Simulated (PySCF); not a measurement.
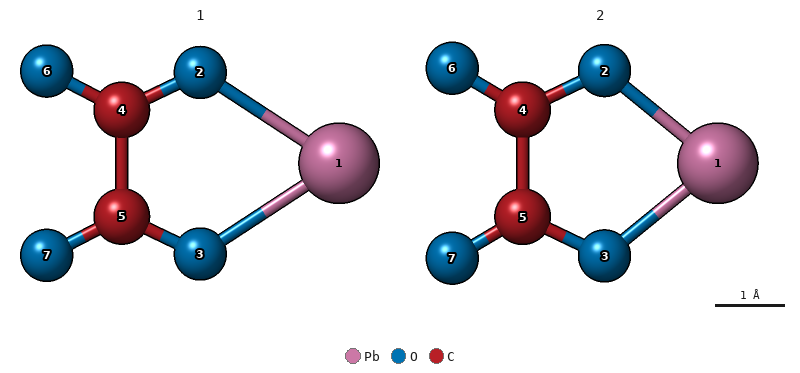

Two geometries of PbC₂O₄, drawn at one scale. One is the start of a relaxation, the other its converged end. The picture is a ball-and-stick view, seen face on.

Level of theory: RKS PBE0, Pb def2-SVP with ECP60, O def2-SVP, C def2-SVP; non-relativistic Hamiltonian with scalar-relativistic core potentials; density fitting in PySCF. (symmetry kept (C2v))

Which of the two is the end point?

Structure 2 is the relaxed one. After 6 geometry steps the energy has fallen by 117.3 kJ/mol. The largest force component goes from 4.4 to 0.005 eV/Å. Pb1 moves most after the best rigid fit: 0.31 Å. Largest moves by element: Pb 0.31 Å, O 0.09 Å, C 0.01 Å. Among the contacts that change: Pb1–O2 2.430 → 2.145 Å, O2–C4 1.275 → 1.331 Å, C4–O6 1.239 → 1.197 Å, C4–C5 1.560 → 1.566 Å. Among the angles between lasting bonds that change: O2–Pb1–O3 66.4° → 78.5°, Pb1–O3–C5 121.3° → 115.1°, O3–C5–O7 127.0° → 123.8°.

The PySCF run behind this (7 atoms in its input) took 26 s of wall time on 2 threads of Arm Neoverse V1. The host was shared, so the time is rough.
